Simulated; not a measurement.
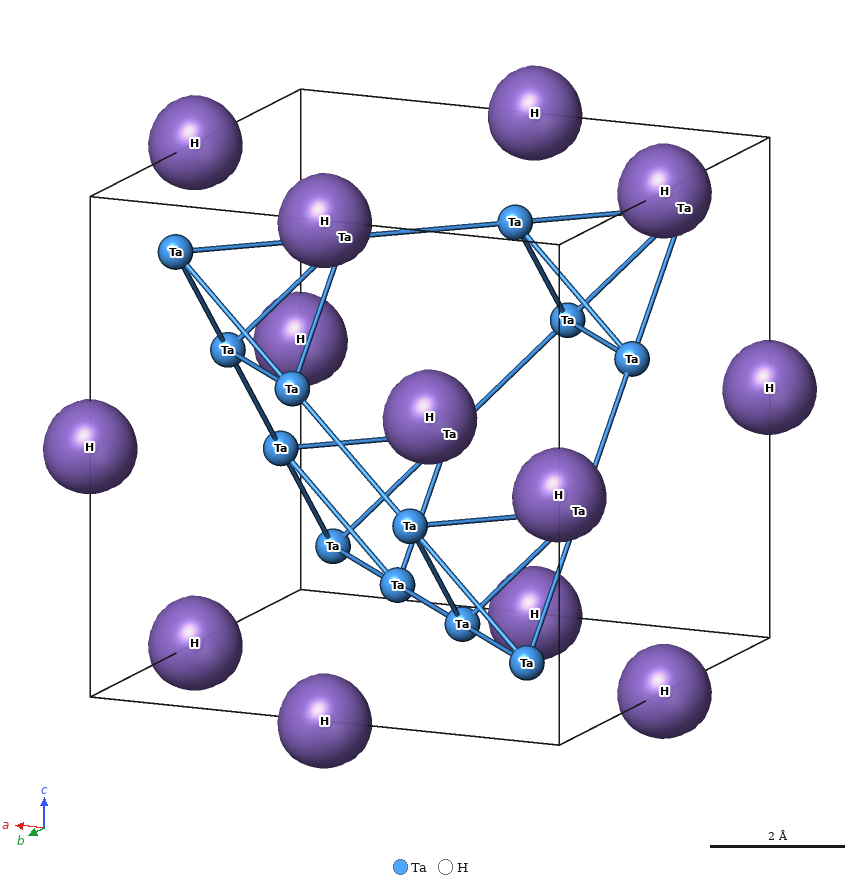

*Ta4H. Isosurface of the electron localisation function at 0.8 (purple), seen at an oblique angle. Core shells and regions of very low density are left out. Sticks mark near contacts.*

Space group F-43m; a structure generated by program, which may or may not match a known phase; computed without spin polarisation.

Theory: DFT PBE, scalar-relativistic, plane waves, PAW.

```xyz
20
Lattice="7.7138 0.0000 0.0000 0.0000 0.0000 -7.7138 0.0000 7.7138 0.0000" Properties=species:S:1:pos:R:3 pbc="T T T"
Ta    2.8891    0.9678   -4.8247
Ta    6.7461    4.8247   -4.8247
Ta    6.7461    0.9678   -0.9678
Ta    2.8891    4.8247   -0.9678
Ta    0.9678    0.9678   -6.7461
Ta    4.8247    4.8247   -6.7461
Ta    4.8247    0.9678   -2.8891
Ta    0.9678    4.8247   -2.8891
Ta    0.9678    2.8891   -4.8247
Ta    4.8247    6.7461   -4.8247
Ta    4.8247    2.8891   -0.9678
Ta    0.9678    6.7461   -0.9678
Ta    2.8891    2.8891   -6.7461
Ta    6.7461    6.7461   -6.7461
Ta    6.7461    2.8891   -2.8891
Ta    2.8891    6.7461   -2.8891
H     0.0000    0.0000   -3.8569
H     3.8569    3.8569   -3.8569
H     3.8569    0.0000    0.0000
H     0.0000    3.8569    0.0000
```

Where are the electrons localised?

Answer. The surface consists of four regions around hydrogen nuclei, counted in one cell of 20 atoms. Regions shared between cells count once.

Values along some short contacts:
Ta–Ta (2.72 Å): the ELF is about 0.35 at the midpoint. Ta–H (3.20 Å): the ELF climbs to about 1 towards the hydrogen.

Time and hardware: the PBE cell relaxation behind this (5 atoms in its input) took 48 s (wall time) on one thread of Arm Neoverse V1, with a peak memory of 0.35 GiB. Command: `dft run input.yaml --threads 1 --pin off --max-ram 2560MiB --backend cpu --events-out ev --progress --plain --runs-dir out`. The host was shared with other jobs. The program was a development build.
